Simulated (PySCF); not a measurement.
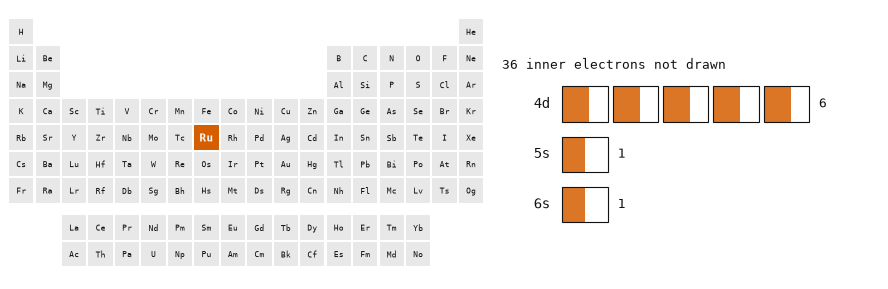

Left, the place of ruthenium in the periodic table; right, the outer shells of the nominal configuration: a box for each of the 2l + 1 orbitals, shaded by the share of the shell that is filled, with the electron count at the right.

**Atomic calculation, with input and output: Ru**

Ru, configuration 1s2 2s2 2p6 3s2 3p6 3d10 4s2 4p6 4d6 5s1 6s1, multiplicity 7. Computed at this level: unrestricted TPSSh, aug-cc-pVTZ-PP with ECP28, scalar-relativistic core potential (PySCF).

## The input
```python
from pyscf import gto, scf, dft, mp, cc
import basis_set_exchange as bse
txt = bse.get_basis("aug-cc-pVTZ-PP", elements=["Ru"], fmt="nwchem", header=False)
cut = txt.index("\nECP")
mol = gto.M(atom="Ru 0 0 0", charge=0, spin=6, symmetry="D2h",
            basis=gto.basis.parse(txt[:cut]),
            ecp={"Ru": gto.basis.parse_ecp(txt[cut:])})
mf = dft.UKS(mol, xc="TPSSH")
mf.irrep_nelec = {'Ag': (5, 1), 'B1g': (1, 1), 'B2g': (1, 0), 'B3g': (1, 0), 'B1u': (1, 1), 'B2u': (1, 1), 'B3u': (1, 1)}
mf.kernel()
```

The script is an equivalent of what the driver set up; the driver started from orbitals of its own, so the log can be shorter than this script's would be, and it computed the properties (radii, ⟨L²⟩, response) afterwards. It held the occupations shell by shell, which the script's counts by irreducible representation don't always enforce.

Hardware: 1 CPU thread, shared host.

Launched within a batch (the task file carries these settings):
```bash
OMP_NUM_THREADS=1 python <driver script> TASK.json OUT
```

## The program's output (extracts)
```
damping factor = 0
level_shift factor = 0
DIIS = <class 'pyscf.scf.diis.CDIIS'>
diis_start_cycle = 1
diis_space = 10
diis_damp = 0
SCF conv_tol = 1e-09
SCF conv_tol_grad = None
number electrons alpha = 11  beta = 5
XC functionals = TPSSH
    V. N. Staroverov, G. E. Scuseria, J. Tao, and J. P. Perdew.,  J. Chem. Phys. 119, 12129 (2003)
cycle= 1 E= -94.2423640564356  delta_E= -0.00753  |g|= 0.0298  |ddm|= 0.616
cycle= 2 E= -94.242492852081  delta_E= -0.000129  |g|= 0.0221  |ddm|= 0.16
cycle= 3 E= -94.2426379335193  delta_E= -0.000145  |g|= 0.00339  |ddm|= 0.0831
cycle= 4 E= -94.2426412497665  delta_E= -3.32e-06  |g|= 0.000238  |ddm|= 0.0143
cycle= 5 E= -94.2426412914114  delta_E= -4.16e-08  |g|= 1.62e-05  |ddm|= 0.00178
cycle= 6 E= -94.2426412931755  delta_E= -1.76e-09  |g|= 4.5e-06  |ddm|= 0.000483
cycle= 7 E= -94.2426412933413  delta_E= -1.66e-10  |g|= 1.34e-06  |ddm|= 0.000154
converged SCF energy = -94.2426412933413  <S^2> = 12.001017  2S+1 = 7.0002906
```

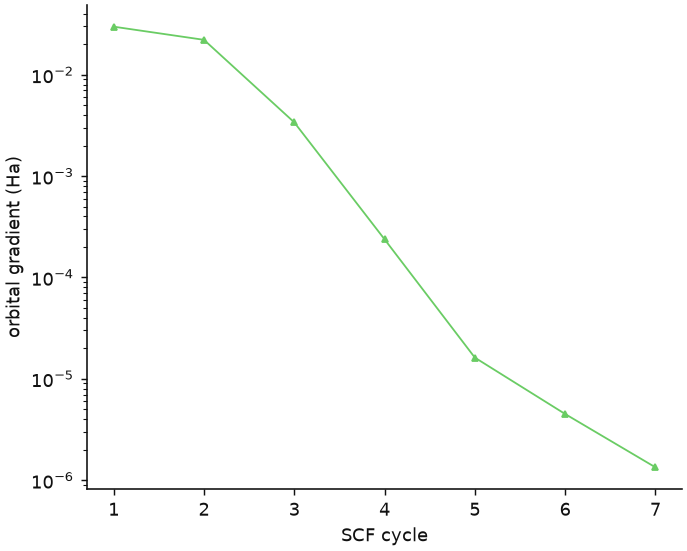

Convergence: orbital gradient against the SCF cycle. The residual falls at every step. It goes from 0.030 to 1.3×10⁻⁶ in 7 steps.

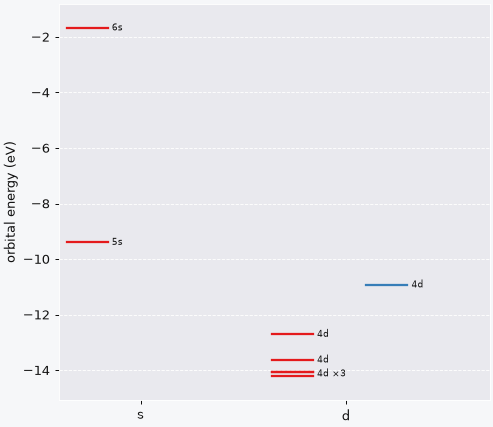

Orbital energies of the mean field, from the top down to −14.2 eV, by angular momentum, α spin at the left of each column and β at the right; ×n counts the orbitals under one label. Empty levels that the record names by l alone aren't drawn. The highest filled orbital is 6s α at −1.68 eV, the lowest empty one d β at −8.98 eV.

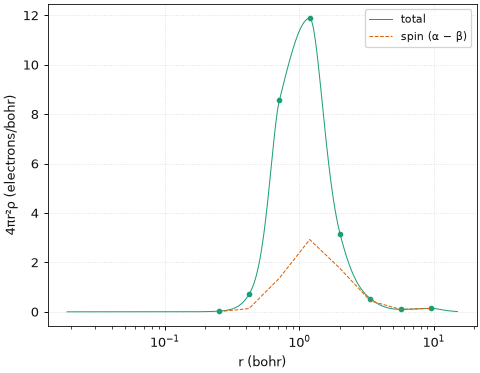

Spherically averaged radial density 4πr²ρ of the mean field (valence electrons alone, under a core potential) and its spin part; markers are the stored points, which are sparse, and the line is a monotone interpolation between them. The largest stored value is 11.9 electrons/bohr at r = 1.2 bohr. Root-mean-square radii of the shells: 4s 1.09, 4p 1.21, 4d 1.72, 5s 3.08, 6s 9.36 bohr.

## Key numbers

- outcome: converged
- total energy (valence electrons, under a core potential): −94.242641 hartree
- ⟨S²⟩: 12.001
- ⟨L²⟩: 6.02
- SCF iterations: 7
- CPU time: 70 s (integrals apart)

## Remarks

The driver held the occupations shell by shell, and empty p levels lie below the filled 6s. This is not the ground configuration of the species. To bear in mind: unstable response matrix: no polarizability.
